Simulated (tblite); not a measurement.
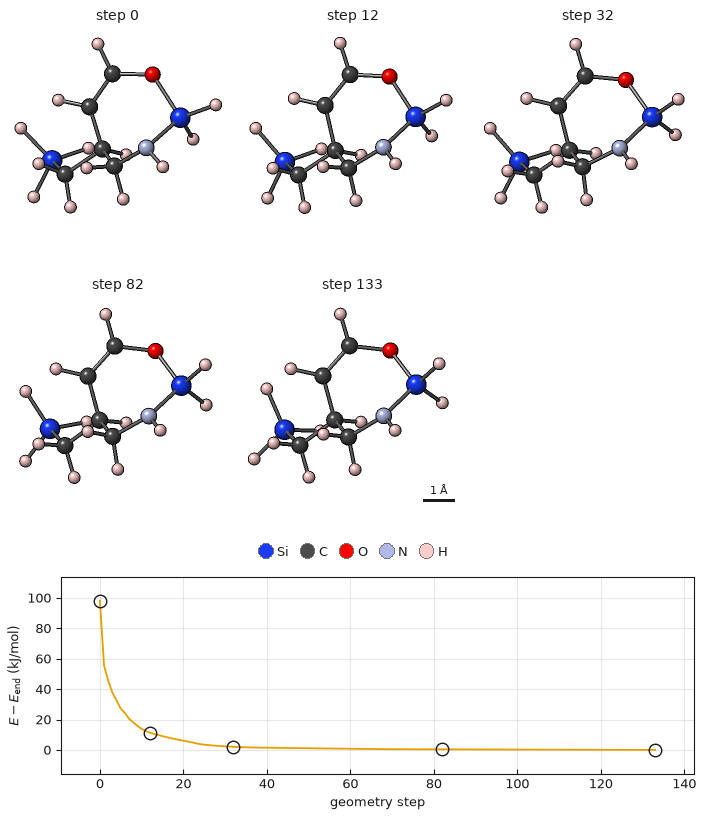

Frames of a relaxation of C5H13NOSi2, marked on the history of the run. The picture is a ball-and-stick view, seen from a free direction.

Theory: GFN2-xTB geometry optimisation, gas phase (tblite). 

> Describe the path.

After 133 geometry steps the energy has fallen by 98.2 kJ/mol. The largest moves after the best rigid fit, 0.54 Å, are those of H atoms. Largest moves by element: H 0.54 Å, O 0.48 Å, N 0.19 Å, C 0.19 Å, Si 0.15 Å. Among the contacts that change: O–Si 1.757 → 1.633 Å, C–C 1.454 → 1.532 Å, N–Si 1.777 → 1.717 Å, C–C 1.452 → 1.501 Å. Bond angles that change, for instance: Si–N–C 114.9° → 127.1°, C–C–C 120.1° → 111.2°, Si–N–H 109.0° → 117.1°. Among other motions, torsion angles change about O–Si by about 45°, C–O by about 35°, C–Si by about 30°. The run took 2.2 s on 1 thread of Arm Neoverse N1, with other jobs on the host. From step 0 to 12: an H atom moves most (0.26 Å), energy −86.8 kJ/mol. From step 12 to 32: H atoms move most (0.31 Å), energy −9.35 kJ/mol. From step 32 to 82: an H atom moves most (0.29 Å), energy −1.61 kJ/mol. From step 82 to 133: an H atom moves most (0.31 Å), energy −0.38 kJ/mol.
